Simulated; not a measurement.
# Where in k electrons pass: Ag(111) / one layer of Ir(111) / Ag(111)

Electrons pass Ag(111) / one layer of Ir(111) / Ag(111) along the stacking direction (PBE). Each point is one wave vector in the plane, which is kept on the way through; one spin is counted, at 0.01 eV from the Fermi level. The mesh has 28 × 28 points. All parts share one lattice in the plane, so those that would have another are stretched or squeezed there. The atoms stand where they were built, without relaxation. Spin–orbit coupling is left out.

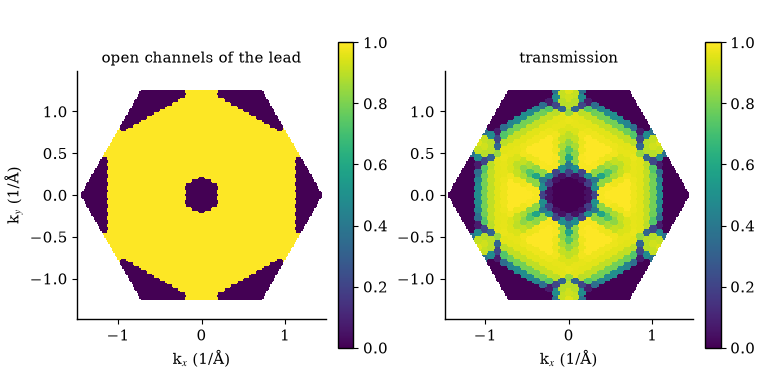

Averaged over the zone the lead offers 0.78 channels a cell and 0.61 passes, 78 %. Over 22 % of the zone the lead has no channel at this energy, so nothing can pass there.

Values given without a source come from calculations.

Run time: 73 s on 4 threads of AMD EPYC 7R13 (Zen 3), shared host (SCF and transmission, PBE, Ag8Ir, 9 atoms, k-mesh 15×15×2, cutoff 420 eV).
